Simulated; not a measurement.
# Run report: Si3NH9, geometry relaxation

The run: geometry relaxation of Si3NH9, SMILES [SiH3]N([SiH3])[SiH3]. Method and program: HF/3-21G, RHF.

The geometry comes from this level: PBE0-D4/def2-TZVP. Figures and captions count atoms from 1; the log counts them from 0 in places.

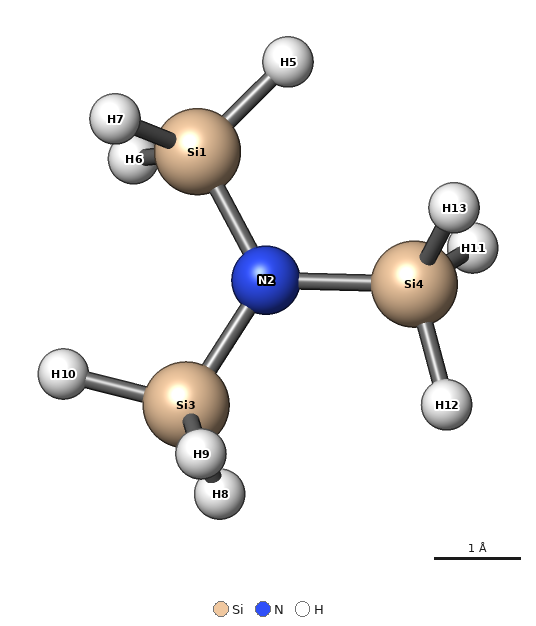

Fig. 1: The input geometry (ball-and-stick view, seen at a tilt; atoms are numbered from 1 in the order of the input). Bond lengths as drawn: H–Si 1.49 Å and N–Si 1.74 Å.

### Results in brief

```tsv
quantity	value
outcome	converged
total energy	−921.602070 hartree
basis functions	66
largest force	0.000 eV/Å
SCF solution under orbital rotations	stable
HOMO	−10.35 eV
LUMO	3.69 eV
dipole moment	0.00 D
hardware	1 thread of Arm Neoverse V2, 24 GiB of memory available, shared host
wall time	5.1 s
peak memory	0.12 GiB
```

### Input
```yaml
crystal:
  periodic: [false, false, false]
  atoms:
    - symbol: Si
      position_ang: [-0.519450, 1.440730, -0.815850]
    - symbol: "N"
      position_ang: [-0.000690, -0.000090, 0.000350]
    - symbol: Si
      position_ang: [0.784860, 0.112060, 1.543580]
    - symbol: Si
      position_ang: [-0.265590, -1.552910, -0.727470]
    - symbol: H
      position_ang: [-1.148110, 1.019270, -2.096710]
    - symbol: H
      position_ang: [-1.512750, 2.195720, -0.007190]
    - symbol: H
      position_ang: [0.625850, 2.343510, -1.105390]
    - symbol: H
      position_ang: [0.020170, -0.607680, 2.596110]
    - symbol: H
      position_ang: [2.158120, -0.455830, 1.496860]
    - symbol: H
      position_ang: [0.862760, 1.555850, 1.894200]
    - symbol: H
      position_ang: [-1.713780, -1.813530, -0.940290]
    - symbol: H
      position_ang: [0.285610, -2.575110, 0.202450]
    - symbol: H
      position_ang: [0.422990, -1.661990, -2.040670]
basis:
  gaussian: {orbitals: 3-21G.json}
relax: {f_tol: 0.002}
output: {orbitals: {seedname: orbitals}}
hamiltonian: {xc: hf}
```

Command:
```bash
dft run in.yaml --threads 1 --pin off --max-ram 3480MiB --events-out events.jsonl --progress --plain --runs-dir runs
```

### Output
```
The last accepted step is kept in runs//last_step.txt (removed where the run ends without a failure and the disk answers)
Functional definition: HF
  name "HF"
  exchange = exact_x
  correlation = 0
789 factors; integrals over basis functions are off by at most 2.6e-4 eV
mean field evaluation 1: about -25075.8769 eV, gradient 2.9e1 eV
mean field evaluation 2: about -25075.8825 eV, gradient 2.9e1 eV
mean field evaluation 4: about -25077.9921 eV, gradient 2.7e0 eV
mean field evaluation 8: about -25078.0157 eV, gradient 1.2e-5 eV
mean field -25078.01566298 eV, -921.6000771250 hartree, gradient 1.4e-5 eV, S^2 0.000000; 0 other end points of the search recorded, 0 dependent functions left out
the calculation of the forces begins
reference -25078.01566298 eV, -921.6000771250 hartree; 29, 29 occupied and 37, 37 virtual orbitals, 789 factors
relax step   1: F+E_penalty+E_count = -25078.01566298 eV  Δ(F+E_penalty+E_count) = +0.000e0 eV  max|allowed force component| = 6.315e-1 eV/Å  Δτ_max = 0.0000 Å  (21 SCF iters, accepted)
these checks for a lower state are left out or cut short: starts, cluster_reference, orbital_swaps, neighbouring_geometries, increment
789 factors; integrals over basis functions are off by at most 2.7e-4 eV
mean field -25078.06000019 eV, -921.6017064874 hartree, gradient 2.7e-5 eV, S^2 0.000000; 0 other end points of the search recorded, 0 dependent functions left out
the calculation of the forces begins
reference -25078.06000019 eV, -921.6017064874 hartree; 29, 29 occupied and 37, 37 virtual orbitals, 789 factors
relax step   2: F+E_penalty+E_count = -25078.06000019 eV  Δ(F+E_penalty+E_count) = -4.434e-2 eV  max|allowed force component| = 4.543e-1 eV/Å  Δτ_max = 0.0534 Å  (20 SCF iters, accepted)
these checks for a lower state are left out or cut short: starts, cluster_reference, orbital_swaps, neighbouring_geometries, increment
789 factors; integrals over basis functions are off by at most 2.7e-4 eV
mean field evaluation 16: about -25078.0630 eV, gradient 2.0e-3 eV
mean field -25078.06958404 eV, -921.6020586872 hartree, gradient 2.6e-5 eV, S^2 0.000000; 0 other end points of the search recorded, 0 dependent functions left out
the calculation of the forces begins
reference -25078.06958404 eV, -921.6020586872 hartree; 29, 29 occupied and 37, 37 virtual orbitals, 789 factors
relax step   3: F+E_penalty+E_count = -25078.06958404 eV  Δ(F+E_penalty+E_count) = -9.584e-3 eV  max|allowed force component| = 8.138e-2 eV/Å  Δτ_max = 0.0111 Å  (20 SCF iters, accepted)
these checks for a lower state are left out or cut short: starts, cluster_reference, orbital_swaps, neighbouring_geometries, increment
789 factors; integrals over basis functions are off by at most 2.7e-4 eV
mean field -25078.06987820 eV, -921.6020694976 hartree, gradient 2.4e-5 eV, S^2 0.000000; 0 other end points of the search recorded, 0 dependent functions left out
the calculation of the forces begins
reference -25078.06987820 eV, -921.6020694976 hartree; 29, 29 occupied and 37, 37 virtual orbitals, 789 factors
relax step   4: F+E_penalty+E_count = -25078.06987820 eV  Δ(F+E_penalty+E_count) = -2.942e-4 eV  max|allowed force component| = 7.457e-3 eV/Å  Δτ_max = 0.0021 Å  (21 SCF iters, accepted)
these checks for a lower state are left out or cut short: starts, cluster_reference, orbital_swaps, neighbouring_geometries, increment
789 factors; integrals over basis functions are off by at most 2.7e-4 eV
mean field -25078.06988255 eV, -921.6020696575 hartree, gradient 1.8e-5 eV, S^2 0.000000; 0 other end points of the search recorded, 0 dependent functions left out
the calculation of the forces begins
reference -25078.06988255 eV, -921.6020696575 hartree; 29, 29 occupied and 37, 37 virtual orbitals, 789 factors
relax step   5: F+E_penalty+E_count = -25078.06988255 eV  Δ(F+E_penalty+E_count) = -4.349e-6 eV  max|allowed force component| = 2.055e-4 eV/Å  Δτ_max = 0.0006 Å  (14 SCF iters, accepted)
789 factors; integrals over basis functions are off by at most 2.7e-4 eV
mean field evaluation 32: about -25076.0057 eV, gradient 2.9e1 eV
```

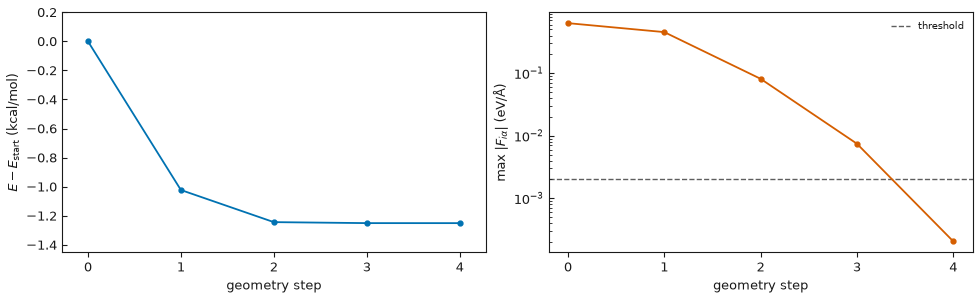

Fig. 2: Progress of the relaxation, step by step (the first geometry is step 0 here and step 1 in the log).

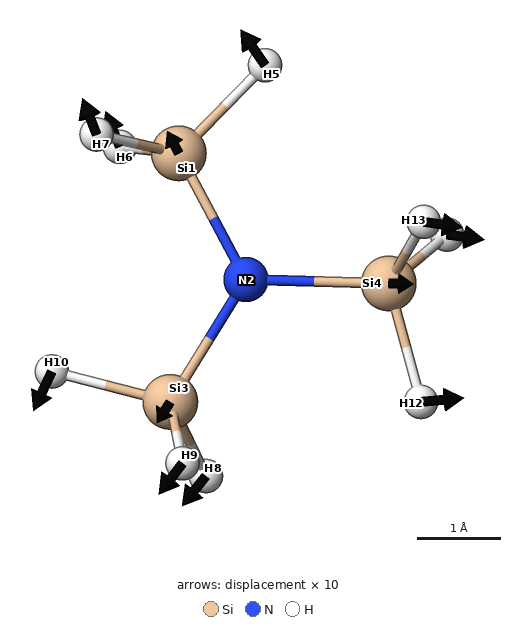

Fig. 3: The starting structure with the displacements as black arrows, magnified 10 times (ball-and-stick view, seen at a tilt). The two geometries are laid on each other by the best rigid fit. The largest moves after the best rigid fit, 0.053 Å, are those of H5, H10 and H12. Largest moves by element: H 0.053 Å, Si 0.031 Å, N 0.001 Å. Among the contacts that change: N2–Si3 1.735 → 1.766 Å. After 4 geometry steps the energy has fallen by 1.25 kcal/mol. Largest force component: 0.63 eV/Å at the start, 0.0002 eV/Å at the end. (Atoms are counted from 1 in the order of the input.)

```
mean field -25078.06988255 eV, -921.6020696575 hartree, gradient 1.8e-5 eV, S^2 0.000000; 1 other end points of the search recorded, 0 dependent functions left out
the calculation of the forces begins
reference -25078.06988255 eV, -921.6020696575 hartree; 29, 29 occupied and 37, 37 virtual orbitals, 789 factors
Total energy: -25078.06988255 eV, -921.6020696575 hartree
Atom 0 at    -0.528752     1.466273    -0.830568 Å, force    -0.000021    -0.000121    -0.000156 eV/Å
Atom 1 at    -0.000020    -0.000002     0.000004 Å, force    -0.000053    -0.000006     0.000054 eV/Å
Atom 2 at     0.798939     0.114281     1.570984 Å, force     0.000014     0.000205    -0.000053 eV/Å
Atom 3 at    -0.270208    -1.580557    -0.740413 Å, force     0.000129    -0.000067     0.000125 eV/Å
Atom 4 at    -1.161908     1.066488    -2.116878 Å, force    -0.000080    -0.000003    -0.000080 eV/Å
Atom 5 at    -1.526573     2.231687    -0.034141 Å, force     0.000026    -0.000001     0.000076 eV/Å
Atom 6 at     0.607378     2.380041    -1.130658 Å, force     0.000014     0.000081     0.000079 eV/Å
Atom 7 at     0.042975    -0.599272     2.636425 Å, force    -0.000008    -0.000053    -0.000020 eV/Å
Atom 8 at     2.176923    -0.447887     1.540316 Å, force     0.000009    -0.000131     0.000005 eV/Å
Atom 9 at     0.887200     1.553129     1.941441 Å, force     0.000028     0.000083     0.000058 eV/Å
Atom 10 at    -1.716715    -1.857396    -0.956756 Å, force    -0.000025     0.000077    -0.000066 eV/Å
Atom 11 at     0.274654    -2.619607     0.175454 Å, force    -0.000022    -0.000095     0.000056 eV/Å
Atom 12 at     0.416097    -1.707178    -2.055230 Å, force    -0.000012     0.000032    -0.000078 eV/Å
Dipole moment:    -0.000015    -0.000002     0.000009 e Å
```

### Trajectory as extended XYZ (Å, eV, eV/Å), 5 frames, from step=1 to step=5
```
13
Properties=species:S:1:pos:R:3:forces:R:3 step=1 energy=-25078.01566
Si   -0.5194    1.4407   -0.8158   -0.2157   0.5722  -0.3386
N    -0.0007   -0.0001    0.0003    0.0027   0.0004  -0.0006
Si    0.7849    0.1121    1.5436    0.3138   0.0604   0.6221
Si   -0.2656   -1.5529   -0.7275   -0.1030  -0.6315  -0.2837
H    -1.1481    1.0193   -2.0967   -0.0262   0.1017  -0.0375
H    -1.5128    2.1957   -0.0072   -0.0412   0.0766  -0.0482
H     0.6259    2.3435   -1.1054   -0.0232   0.0781  -0.0575
H     0.0202   -0.6077    2.5961    0.0356   0.0141   0.0921
H     2.1581   -0.4558    1.4969    0.0532   0.0148   0.0833
H     0.8628    1.5558    1.8942    0.0512  -0.0121   0.0984
H    -1.7138   -1.8135   -0.9403   -0.0214  -0.0931  -0.0293
H     0.2856   -2.5751    0.2024   -0.0249  -0.0897  -0.0612
H     0.4230   -1.6620   -2.0407   -0.0009  -0.0918  -0.0391
13
Properties=species:S:1:pos:R:3:forces:R:3 step=2 energy=-25078.06000
Si   -0.5248    1.4555   -0.8241   -0.1517   0.4093  -0.2462
N     0.0001    0.0000   -0.0001   -0.0041   0.0004   0.0023
Si    0.7929    0.1131    1.5593    0.2279   0.0447   0.4441
Si   -0.2685   -1.5686   -0.7352   -0.0680  -0.4543  -0.2010
H    -1.1602    1.0685   -2.1135    0.0080  -0.0430   0.0109
H    -1.5238    2.2290   -0.0367    0.0024  -0.0283   0.0356
H     0.6042    2.3765   -1.1301    0.0296  -0.0253   0.0212
H     0.0450   -0.5967    2.6331   -0.0318  -0.0156  -0.0289
H     2.1727   -0.4456    1.5398   -0.0035  -0.0138  -0.0422
H     0.8873    1.5489    1.9411   -0.0210   0.0097  -0.0388
H    -1.7124   -1.8567   -0.9553   -0.0130   0.0412   0.0144
H     0.2730   -2.6173    0.1723    0.0117   0.0328   0.0286
H     0.4146   -1.7066   -2.0507    0.0135   0.0422   0.0000
13
Properties=species:S:1:pos:R:3:forces:R:3 step=3 energy=-25078.06958
Si   -0.5282    1.4643   -0.8298   -0.0288   0.0750  -0.0408
N    -0.0005    0.0000    0.0002    0.0044   0.0004  -0.0023
Si    0.7979    0.1144    1.5690    0.0388   0.0050   0.0814
Si   -0.2697   -1.5788   -0.7393   -0.0162  -0.0806  -0.0374
H    -1.1621    1.0677   -2.1172    0.0054  -0.0084   0.0084
H    -1.5265    2.2312   -0.0346    0.0063  -0.0075   0.0017
H     0.6074    2.3793   -1.1307   -0.0012  -0.0090   0.0056
H     0.0430   -0.5987    2.6361   -0.0002   0.0004  -0.0100
H     2.1766   -0.4474    1.5398   -0.0082   0.0003  -0.0068
H     0.8877    1.5528    1.9425   -0.0049  -0.0044  -0.0112
H    -1.7162   -1.8575   -0.9562    0.0055   0.0080   0.0022
H     0.2744   -2.6205    0.1747    0.0007   0.0128   0.0022
H     0.4163   -1.7069   -2.0546   -0.0017   0.0079   0.0069
13
Properties=species:S:1:pos:R:3:forces:R:3 step=4 energy=-25078.06988
Si   -0.5289    1.4662   -0.8306    0.0036   0.0030  -0.0023
N     0.0005    0.0000   -0.0003   -0.0075  -0.0005   0.0039
Si    0.7988    0.1144    1.5710    0.0051  -0.0008   0.0001
Si   -0.2702   -1.5806   -0.7403    0.0031  -0.0014  -0.0039
H    -1.1620    1.0666   -2.1171    0.0002  -0.0001   0.0020
H    -1.5266    2.2316   -0.0340    0.0010  -0.0016  -0.0010
H     0.6075    2.3799   -1.1307   -0.0023  -0.0001   0.0002
H     0.0428   -0.5994    2.6364    0.0004   0.0013  -0.0017
H     2.1769   -0.4478    1.5402   -0.0017   0.0005   0.0014
H     0.8873    1.5533    1.9417   -0.0010  -0.0016  -0.0006
H    -1.7169   -1.8573   -0.9566    0.0018   0.0006   0.0009
H     0.2747   -2.6199    0.1754   -0.0012   0.0015  -0.0004
H     0.4161   -1.7071   -2.0552   -0.0017  -0.0008   0.0013
13
Properties=species:S:1:pos:R:3:forces:R:3 step=5 energy=-25078.06988
Si   -0.5288    1.4663   -0.8306    0.0000  -0.0001  -0.0002
N     0.0000    0.0000    0.0000   -0.0001   0.0000   0.0001
Si    0.7989    0.1143    1.5710    0.0000   0.0002  -0.0001
Si   -0.2702   -1.5806   -0.7404    0.0001  -0.0001   0.0001
H    -1.1619    1.0665   -2.1169   -0.0001   0.0000  -0.0001
H    -1.5266    2.2317   -0.0341    0.0000   0.0000   0.0001
H     0.6074    2.3800   -1.1307    0.0000   0.0001   0.0001
H     0.0430   -0.5993    2.6364    0.0000  -0.0001   0.0000
H     2.1769   -0.4479    1.5403    0.0000  -0.0001   0.0000
H     0.8872    1.5531    1.9414    0.0000   0.0001   0.0001
H    -1.7167   -1.8574   -0.9568    0.0000   0.0001  -0.0001
H     0.2747   -2.6196    0.1755    0.0000  -0.0001   0.0001
H     0.4161   -1.7072   -2.0552    0.0000   0.0000  -0.0001
```

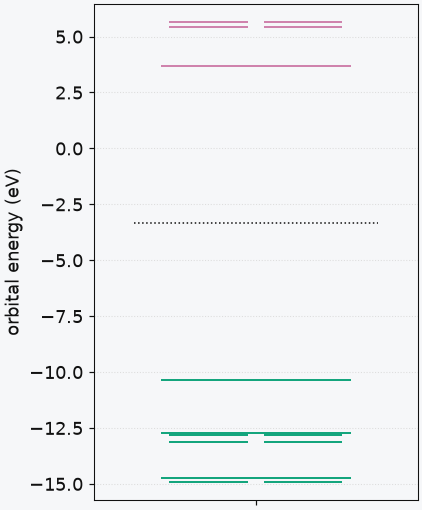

Fig. 4: Orbital energies near the frontier; the dotted line parts filled from empty levels, and levels within 0.02 eV of each other stand side by side. Highest filled −10.35 eV, lowest empty 3.69 eV, 14.04 eV apart.

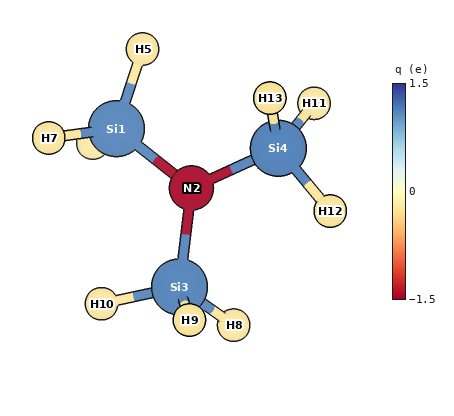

Fig. 5: Mulliken charges, as the colour of each atom (ball-and-stick view, seen at a tilt; atoms are numbered from 1 in the order of the input). By element: Si +1.13, N −1.45 and H −0.22 to −0.21 e.
